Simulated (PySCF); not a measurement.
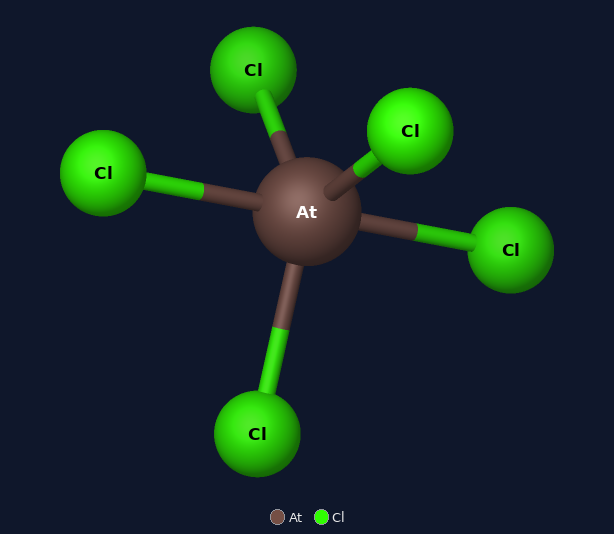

The picture shows a molecular structure as a ball-and-stick model. Every bond is drawn as one stick, whatever its order.

Computed geometry: B3LYP/def2-SVP with core potentials optimisation.

Identify the structure.

It has 6 atoms: 1 astatine and 5 chlorine (AtCl₅). This geometry has D3h symmetry. Coordination: 1 At trigonal bipyramidal.

The parts below concern this one geometry. Atoms keep their numbers from picture to picture.

**Geometry**

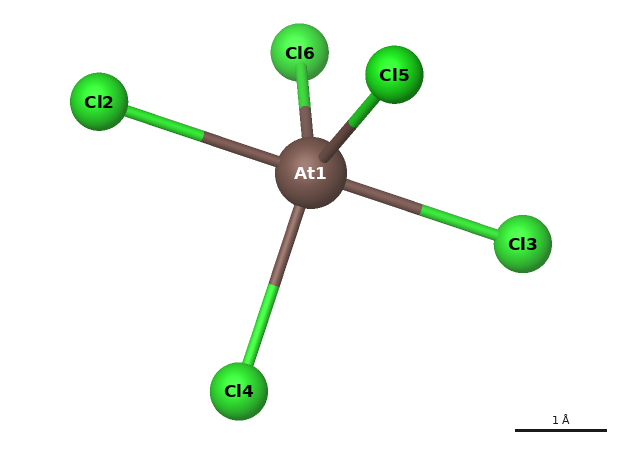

The atoms are numbered.

What are the angles Cl2–At1–Cl3, Cl2–At1–Cl4, Cl4–At1–Cl5?

| angle | degrees |
| --- | --- |
| Cl2–At1–Cl3 | 180.0 |
| Cl2–At1–Cl4 | 90.0 |
| Cl4–At1–Cl5 | 120.0 |

**Bond orders**

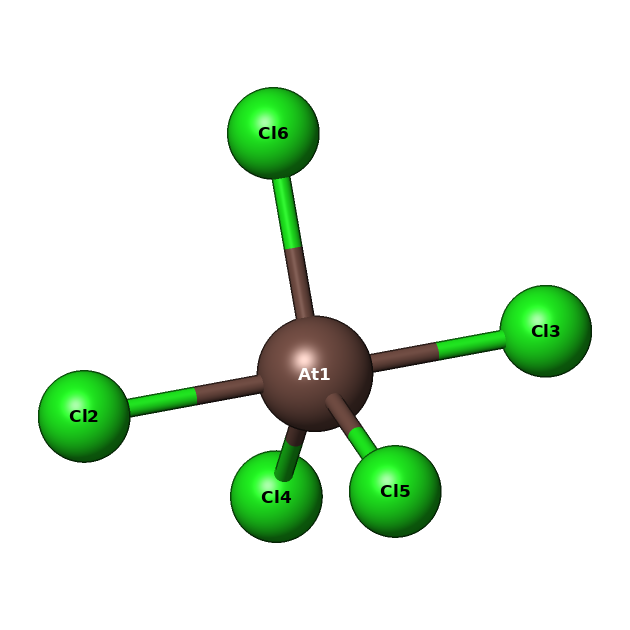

Every bond is drawn as one stick. Level of theory: B3LYP/def2-SVP, core potentials on At (PySCF 2.14.0).

List the Mayer bond orders of At1–Cl2, At1–Cl4 (one bond of each equivalent set).

| bond | Mayer order | length (Å) |
| --- | --- | --- |
| At1–Cl2 | 0.79 | 2.557 |
| At1–Cl4 | 0.80 | 2.555 |

**Electronic properties**

Method: RKS-based B3LYP, At def2-SVP with ECP60, Cl def2-SVP; scalar-relativistic core potentials; density fitting (PySCF 2.14.0).

Predict the main results.

- HOMO energy (Kohn–Sham orbital): −8.81 eV
- LUMO energy (Kohn–Sham orbital): −5.15 eV
- HOMO–LUMO gap: 3.66 eV
- mean static polarisability: 116.0 bohr³
- harmonic zero-point energy: 12.2 kJ/mol

**Charges**

The questions are on Mulliken charges. Method: RKS-based B3LYP, At def2-SVP with ECP60, Cl def2-SVP; scalar-relativistic core potentials; density fitting (PySCF 2.14.0).

List the Mulliken charges.

| atom | value (e) |
| --- | --- |
| At1 | 1.20 |
| Cl2 | −0.27 |
| Cl3 | −0.27 |
| Cl4 | −0.22 |
| Cl5 | −0.22 |
| Cl6 | −0.22 |

Mulliken values depend strongly on the basis set and can even reverse the polarity of a bond. Its softest mode lies under 30 cm⁻¹, so another, bent or twisted shape can't be ruled out.

Cost: of two timed runs behind this (inputs of 6 atoms), the shorter took 50 s of wall time and the longer 1.7 min, on 4 threads of Arm Neoverse V2 (where recorded). Some hosts were shared with other jobs.
